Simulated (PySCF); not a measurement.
**C₄H₁₁FSi₂: density, localisation and related maps**

The calculation's input:

```
{"job": {"kind": "nmr", "xc": "PBE0", "basis": "pcSseg-1"}, "charge": 0, "multiplicity": 1}
C      2.386055    -1.415935     0.114252
C      1.842839    -0.352778     0.679936
F      1.881174    -0.245458     2.035876
C      1.109875     0.758859     0.041972
Si    -0.782874     0.599140     0.397280
C     -1.624598     1.957409    -0.642132
Si    -1.485628    -1.541908    -0.155871
H      2.374771    -1.536048    -0.951733
H      2.863300    -2.180596     0.699381
H      1.472645     1.705335     0.444132
H      1.302802     0.748382    -1.028723
H     -0.960340     0.958259     1.816400
H     -1.235019     2.946782    -0.418991
H     -2.692747     1.976054    -0.449438
H     -1.489372     1.784510    -1.706469
H     -1.121979    -2.535573     0.855461
H     -0.908127    -2.007445    -1.422572
H     -2.941537    -1.612675    -0.320416
```

Command:

```sh
OMP_NUM_THREADS=1 python probes_run.py task.json out
```

Geometry: GFN2-xTB.

The calculation used PySCF, PBE0/pcSseg-1, SCF density, gas phase, non-relativistic.

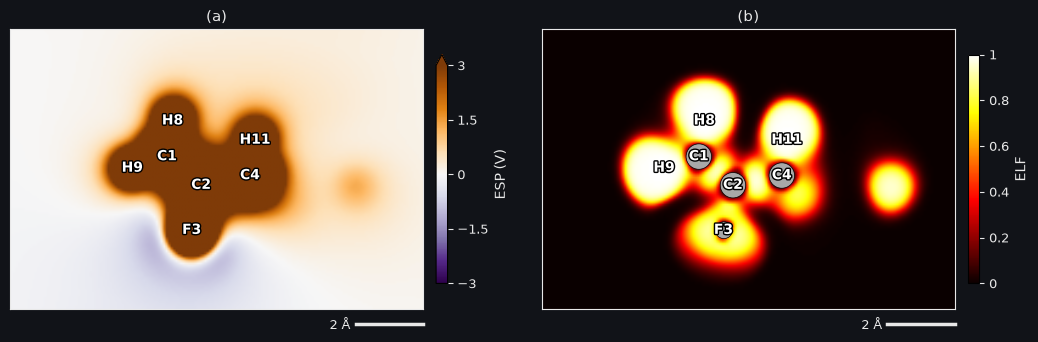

Figure 1. (a) electrostatic potential; (b) ELF on the plane of atoms H8, C1 and H9. Grey discs cover the atomic cores in the ELF map.

**What does the map show?**

- The plane passes through C, F and H nuclei.
- C–C (1.32 Å): the ELF peaks at about 0.90 between the atoms (a short, multiple covalent bond).
- C–F (1.36 Å): the ELF peaks at about 0.85 between the atoms; a shared but strongly polarised pair.
- C–H (1.07 Å): the ELF climbs to about 1 towards the hydrogen, as it does in any bond to H (a covalent bond by its length).
- C–C (1.48 Å): the ELF peaks at about 0.95 between the atoms; a covalent bond.
- The ELF also peaks beside F3, away from the bonds: lone-pair regions.
- In this plane, outside the dense part of the molecule, the potential is most negative (−1.0 V) near F3.

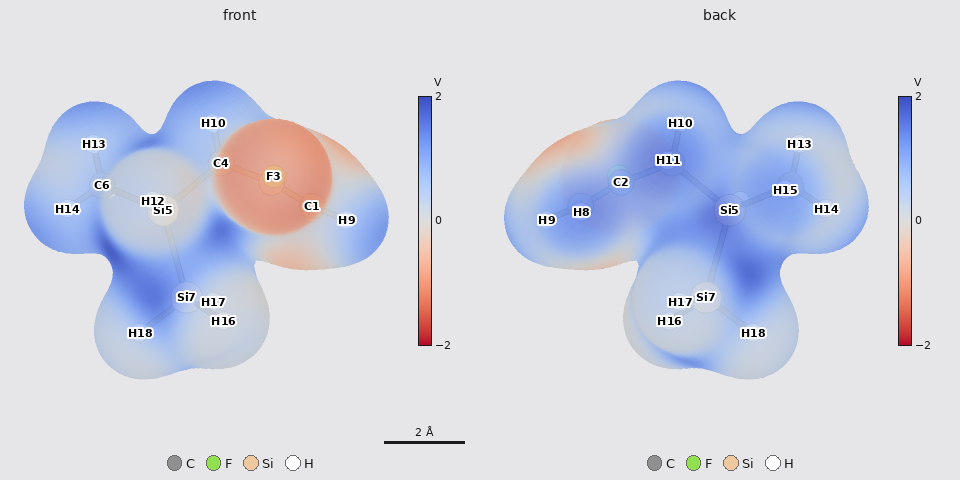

Figure 2. The molecular electrostatic potential painted on the density surface at 0.004 e/bohr³, seen from the front and from behind; red is negative and blue positive.

**Which sites attract a positive test charge, and which a negative one?**

A positive charge is drawn to the negative regions and a negative charge to the positive ones. The most negative region (about −1.0 V) lies over F3, the most positive (about +1.7 V) over Si5 and Si7.

**What dipole moment does the calculation give?**

Its dipole moment is 2.01 D.

The PBE0/pcSseg-1 NMR shielding run behind this (18 atoms in its input) took 41 s on one thread of Arm Neoverse V1, with a peak memory of 0.85 GiB. The host was shared, so the time is rough.
